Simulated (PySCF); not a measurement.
# Ways to converge the SCF of SrBr

Aim: find out which solver settings change the answer for SrBr.

Computed with PySCF 2.14.0. Level: each script names its method and basis.

5 further runs of the same task are left out: 2 for a known fault of the program, 3 that didn't finish.

## 1. Starting geometry

SrBr: 2 atoms, charge 0, spin multiplicity 2.

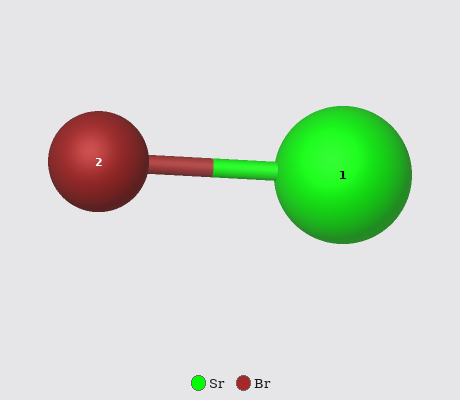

Start geometry, drawn with strontium green, bromine red; atoms are numbered from 1 in the order of the file.

## 2. The run that the others are compared with

input.py reads:

```python
from pyscf import gto, dft, tdscf

mol = gto.M(
    atom='Sr 0 0 0; Br 0 0 2.627',
    basis='sbkjc',
    ecp={'Sr': 'sbkjc', 'Br': 'sbkjc'},
    charge=0,
    spin=1,
    verbose=3,
)
mf = dft.UKS(mol, xc='b3pw91')
mf.kernel()
td = tdscf.TDA(mf)
td.nstates = 6
td.kernel()
td.analyze(verbose=3)
mf.dip_moment()
print('orbital energies (hartree):', [e[max(0, n-3):n+3].round(4) for e, n in zip(mf.mo_energy, mol.nelec)])
```

Started as:

```sh
OMP_NUM_THREADS=1 python input.py
```

Its log is not repeated here.

Base result: E(SCF) = -14.049865 Eh, ⟨S²⟩ = 0.750, μ = 6.73 D, excitations 2.70, 2.70, 3.31, 3.31, 3.38 eV.

The bond length is a typed value, not an optimised one.

## 3. Initial guess sap

Edit 1 changes initial guess: minao → sap.

input.py: that of step 2 with these lines changed.

```diff
@@ -11,2 +11,3 @@
 mf = dft.UKS(mol, xc='b3pw91')
+mf.init_guess = 'sap'
 mf.kernel()
```

Started as:

```sh
OMP_NUM_THREADS=1 python input.py
```

The log of the run:

```text
Found SAP basis sapgrasplarge

WARN: SAP basis coefficients must be equal or closeto total electronic charge: -73.0 !≃ 9
Check fails with value 64.0

WARN: HOMO -1.09941559798762 >= LUMO -1.09941559798762

converged SCF energy = -14.049865322171  <S^2> = 0.75028119  2S+1 = 2.0002812
Excitation energies (eV)
[2.70433216 2.70433217 3.31139315 3.3113932  3.38383692 3.81956592]

** Excitation energies and oscillator strengths **
Excited State   1:      2.70433 eV    458.47 nm  f=0.4576
Excited State   2:      2.70433 eV    458.47 nm  f=0.4576
Excited State   3:      3.31139 eV    374.42 nm  f=0.0345
Excited State   4:      3.31139 eV    374.42 nm  f=0.0345
Excited State   5:      3.38384 eV    366.40 nm  f=0.3368
Excited State   6:      3.81957 eV    324.60 nm  f=0.2050
Dipole moment(X, Y, Z, Debye): -0.00000,  0.00000, -6.73274
orbital energies (hartree): [array([-0.253 , -0.253 , -0.1675, -0.0449, -0.0449, -0.0176]), array([-0.2665, -0.2523, -0.2523, -0.0998, -0.0206, -0.0206])]
```

Wall time 4 s (1 thread of Intel Xeon 6975P-C, shared host).

Result: E(SCF) = -14.049865 Eh (no change), ⟨S²⟩ = 0.750, μ = 6.73 D, excitations 2.70, 2.70, 3.31, 3.31, 3.38 eV.

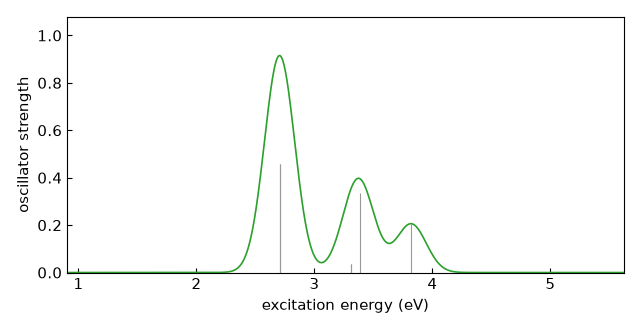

The absorption lines that the run found. Lines are broadened to a width of 0.30 eV (Gaussian).

## 4. Point-group symmetry on

Edit 2 changes point-group symmetry: off → on.

input.py: that of step 2 with these lines changed.

```diff
@@ -8,2 +8,3 @@
     spin=1,
+    symmetry=True,
     verbose=3,
```

Started as:

```sh
OMP_NUM_THREADS=1 python input.py
```

The log of the run:

```text
converged SCF energy = -14.0498653221714  <S^2> = 0.75028118  2S+1 = 2.0002812
Excitation energies (eV)
[2.70433236 2.70433236 3.31140032 3.31140032 3.38383709 3.81957344]

** Excitation energies and oscillator strengths **
Excited State   1:  E1y      2.70433 eV    458.47 nm  f=0.4576
Excited State   2:  E1x      2.70433 eV    458.47 nm  f=0.4576
Excited State   3:  E1x      3.31140 eV    374.42 nm  f=0.0345
Excited State   4:  E1y      3.31140 eV    374.42 nm  f=0.0345
Excited State   5:   A1      3.38384 eV    366.40 nm  f=0.3368
Excited State   6:   A1      3.81957 eV    324.60 nm  f=0.2050
Dipole moment(X, Y, Z, Debye):  0.00000,  0.00000, -6.73274
orbital energies (hartree): [array([-0.253 , -0.253 , -0.1675, -0.0449, -0.0449, -0.0176]), array([-0.2665, -0.2523, -0.2523, -0.0998, -0.0206, -0.0206])]
```

It took 3.2 s on 1 thread of Intel Xeon 6975P-C, shared host.

Result: E(SCF) = -14.049865 Eh (no change), ⟨S²⟩ = 0.750, μ = 6.73 D, excitations 2.70, 2.70, 3.31, 3.31, 3.38 eV.

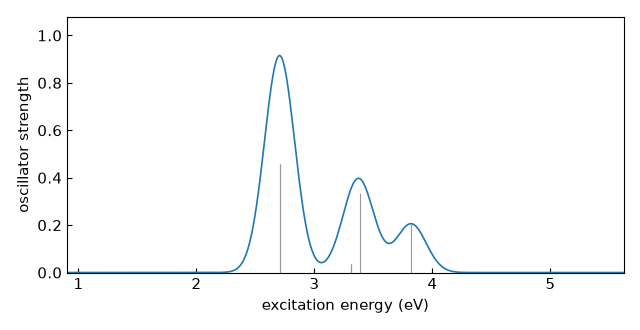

Spectrum from the printed roots. Lines are broadened to a width of 0.30 eV (Gaussian).

## 5. Initial guess huckel

Edit 3 changes initial guess: minao → huckel.

input.py: that of step 2 with these lines changed.

```diff
@@ -11,2 +11,3 @@
 mf = dft.UKS(mol, xc='b3pw91')
+mf.init_guess = 'huckel'
 mf.kernel()
```

Started as:

```sh
OMP_NUM_THREADS=1 python input.py
```

The log of the run:

```text
converged SCF energy = -14.0498653221715  <S^2> = 0.75028119  2S+1 = 2.0002812
Excitation energies (eV)
[2.70433254 2.70433254 3.31140495 3.31140495 3.38383662 3.81957632]

** Excitation energies and oscillator strengths **
Excited State   1:      2.70433 eV    458.47 nm  f=0.4576
Excited State   2:      2.70433 eV    458.47 nm  f=0.4576
Excited State   3:      3.31140 eV    374.42 nm  f=0.0345
Excited State   4:      3.31140 eV    374.42 nm  f=0.0345
Excited State   5:      3.38384 eV    366.40 nm  f=0.3368
Excited State   6:      3.81958 eV    324.60 nm  f=0.2050
Dipole moment(X, Y, Z, Debye): -0.00000,  0.00000, -6.73275
orbital energies (hartree): [array([-0.253 , -0.253 , -0.1675, -0.0449, -0.0449, -0.0176]), array([-0.2665, -0.2523, -0.2523, -0.0998, -0.0206, -0.0206])]
```

Wall time 3.3 s (1 thread of Intel Xeon 6975P-C, shared host).

This run: E(SCF) = -14.049865 Eh (no change), ⟨S²⟩ = 0.750, μ = 6.73 D, excitations 2.70, 2.70, 3.31, 3.31, 3.38 eV.

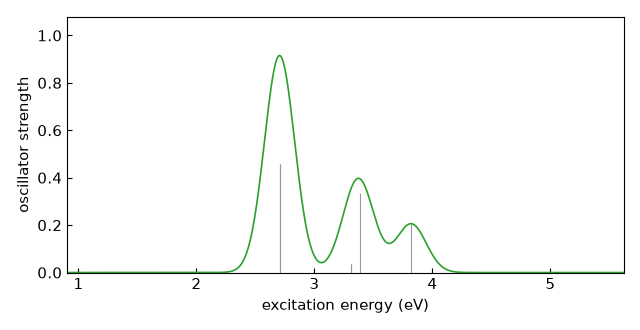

The absorption lines that the run found. Lines are broadened to a width of 0.30 eV (Gaussian).

## 6. Second-order solver on

Edit 4 changes second-order solver: off → on.

input.py: that of step 2 with these lines changed.

```diff
@@ -11,2 +11,3 @@
 mf = dft.UKS(mol, xc='b3pw91')
+mf = mf.newton()
 mf.kernel()
```

Started as:

```sh
OMP_NUM_THREADS=1 python input.py
```

The log of the run:

```text
WARN: HOMO -0.109448409870746 >= LUMO -0.109448409870746

converged SCF energy = -14.0498653220492  <S^2> = 0.75028109  2S+1 = 2.0002811
Excitation energies (eV)
[2.70433113 2.70433113 3.31140083 3.31140083 3.38383495 3.81958194]

** Excitation energies and oscillator strengths **
Excited State   1:      2.70433 eV    458.47 nm  f=0.4576
Excited State   2:      2.70433 eV    458.47 nm  f=0.4576
Excited State   3:      3.31140 eV    374.42 nm  f=0.0345
Excited State   4:      3.31140 eV    374.42 nm  f=0.0345
Excited State   5:      3.38383 eV    366.40 nm  f=0.3368
Excited State   6:      3.81958 eV    324.60 nm  f=0.2050
Dipole moment(X, Y, Z, Debye):  0.00000, -0.00000, -6.73274
orbital energies (hartree): [array([-0.253 , -0.253 , -0.1675, -0.0449, -0.0449, -0.0176]), array([-0.2665, -0.2523, -0.2523, -0.0998, -0.0206, -0.0206])]
```

Run time: 3.8 s. Hardware: 1 thread of Intel Xeon 6975P-C, shared host.

Outcome: E(SCF) = -14.049865 Eh (no change), ⟨S²⟩ = 0.750, μ = 6.73 D, excitations 2.70, 2.70, 3.31, 3.31, 3.38 eV.

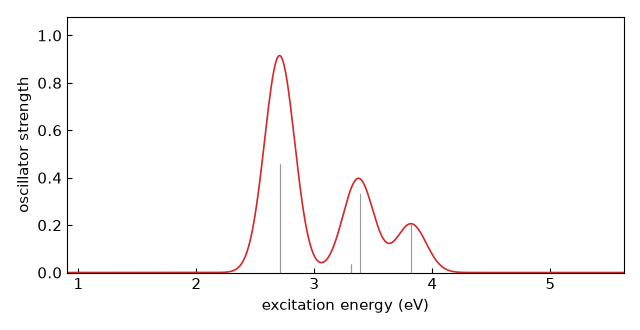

The absorption lines that the run found. Lines are broadened to a width of 0.30 eV (Gaussian).

## 7. Convergence threshold 1e-07 hartree

Edit 5 changes convergence threshold: default → 1e-07 hartree.

input.py: that of step 2 with these lines changed.

```diff
@@ -11,2 +11,3 @@
 mf = dft.UKS(mol, xc='b3pw91')
+mf.conv_tol = 1e-07
 mf.kernel()
```

Started as:

```sh
OMP_NUM_THREADS=1 python input.py
```

The log of the run:

```text
WARN: HOMO -0.109448409870746 >= LUMO -0.109448409870746

converged SCF energy = -14.0498653221604  <S^2> = 0.75028115  2S+1 = 2.0002811
Excitation energies (eV)
[2.70433329 2.70433329 3.31140472 3.31140472 3.383838   3.8195743 ]

** Excitation energies and oscillator strengths **
Excited State   1:      2.70433 eV    458.46 nm  f=0.4576
Excited State   2:      2.70433 eV    458.46 nm  f=0.4576
Excited State   3:      3.31140 eV    374.42 nm  f=0.0345
Excited State   4:      3.31140 eV    374.42 nm  f=0.0345
Excited State   5:      3.38384 eV    366.40 nm  f=0.3368
Excited State   6:      3.81957 eV    324.60 nm  f=0.2050
Dipole moment(X, Y, Z, Debye): -0.00000,  0.00000, -6.73273
orbital energies (hartree): [array([-0.253 , -0.253 , -0.1675, -0.0449, -0.0449, -0.0176]), array([-0.2665, -0.2523, -0.2523, -0.0998, -0.0206, -0.0206])]
```

It took 3.6 s on 1 thread of Intel Xeon 6975P-C, shared host.

Outcome: E(SCF) = -14.049865 Eh (no change), ⟨S²⟩ = 0.750, μ = 6.73 D, excitations 2.70, 2.70, 3.31, 3.31, 3.38 eV.

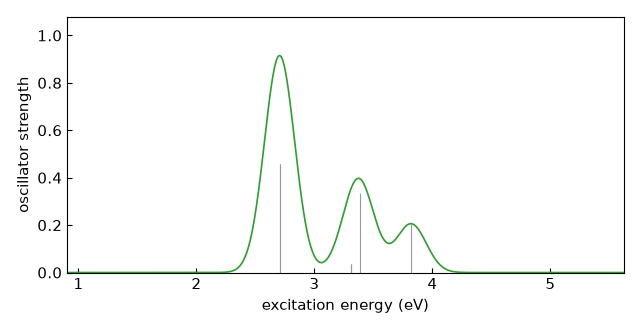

The absorption lines that the run found. Lines are broadened to a width of 0.30 eV (Gaussian).

## 8. All runs together

```tsv
run	E(SCF) (hartree)	from base (eV)	SCF dipole (D)	after the SCF
base	-14.049865	0	6.73	lowest root found 2.70 eV
initial guess sap	-14.049865	0.0000	6.73	lowest root found 2.70 eV
point-group symmetry on	-14.049865	0.0000	6.73	lowest root found 2.70 eV
initial guess huckel	-14.049865	0.0000	6.73	lowest root found 2.70 eV
second-order solver on	-14.049865	0.0000	6.73	lowest root found 2.70 eV
convergence threshold 1e-07 hartree	-14.049865	0.0000	6.73	lowest root found 2.70 eV
```

Wall time on 1 thread of Intel Xeon 6975P-C, shared host, start-up included: base 3.5 s; initial guess sap 4 s; point-group symmetry on 3.2 s; initial guess huckel 3.3 s; second-order solver on 3.8 s; convergence threshold 1e-07 hartree 3.6 s.

The SCF energy stays the same, to the digits that matter, with initial guess sap or point-group symmetry on or initial guess huckel or second-order solver on or convergence threshold 1e-07 hartree.
